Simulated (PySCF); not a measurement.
**C₃H₉ClOSi₂: density, localisation and related maps**

The calculation's input:

```
{"job": {"kind": "nmr", "xc": "PBE0", "basis": "pcSseg-1"}, "charge": 0, "multiplicity": 1}
C     -1.631541    -0.899763    -0.361349
C     -0.963228     0.139995     0.529077
Si    -0.661116     1.911240    -0.169038
O      0.960135     1.684496     0.141692
Si     0.953263     0.120282     0.713623
C      1.972419    -1.026062    -0.387928
Cl     1.645336     0.136280     2.599202
H     -1.180665    -0.912970    -1.351020
H     -1.537286    -1.896505     0.067850
H     -2.691541    -0.678175    -0.477565
H     -1.475525     0.148279     1.493004
H     -1.128549     3.028260     0.632898
H     -0.825780     2.036485    -1.608231
H      1.592897    -1.040482    -1.404102
H      1.955324    -2.040841    -0.005397
H      3.008259    -0.701576    -0.424126
```

Launched as:

```sh
OMP_NUM_THREADS=1 python probes_run.py task.json out
```

Geometry: GFN2-xTB.

The calculation used PySCF 2.14.0, PBE0/pcSseg-1, SCF density, gas phase, non-relativistic.

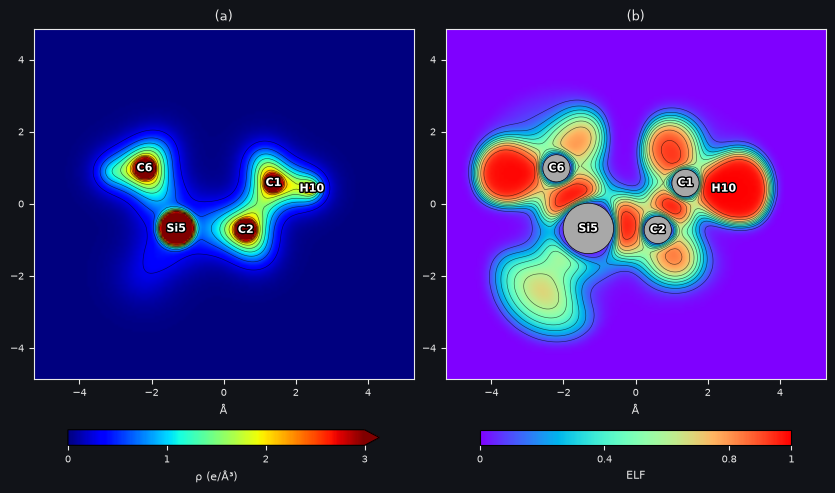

Figure 1. (a) total electron density; (b) ELF on the plane of atoms C2, Si5 and C6. Grey discs cover the atomic cores in the ELF map.

### Read the bonding off the picture.

The section cuts through C, Si and H sites.
C–C (1.52 Å): the density is about 1.6 e/Å³ at the midpoint; the ELF peaks at about 0.95 between the atoms (localised, covalent bonding).
C–Si (1.89 Å): ρ at the midpoint is about 0.95 e/Å³; the ELF peaks at about 0.95 between the atoms: a shared electron pair.
C–H (1.09 Å): the density is about 2 e/Å³ at the midpoint; the ELF climbs to about 1 towards the hydrogen, as it does in any bond to H: a covalent bond by its length.

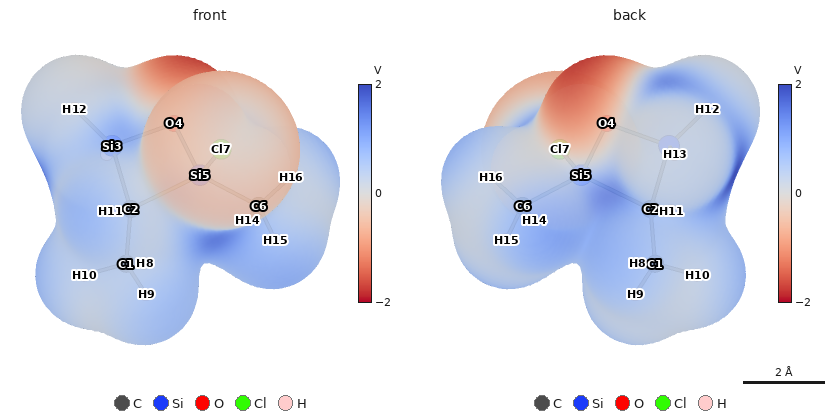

Figure 2. The molecular electrostatic potential painted on the density surface at 0.002 e/bohr³, seen from the front and from behind; red is negative and blue positive.

### Describe the electrostatic potential map.

The most negative region (about −1.7 V) lies over O4, the most positive (about +1.8 V) over Si3. O4 is a likely acceptor of a hydrogen bond.

Cost: the PBE0/pcSseg-1 NMR shielding run behind this (16 atoms in its input) took 47 s on one thread of Intel Xeon, with a peak memory of 0.84 GiB. The host was shared, so the time is rough.
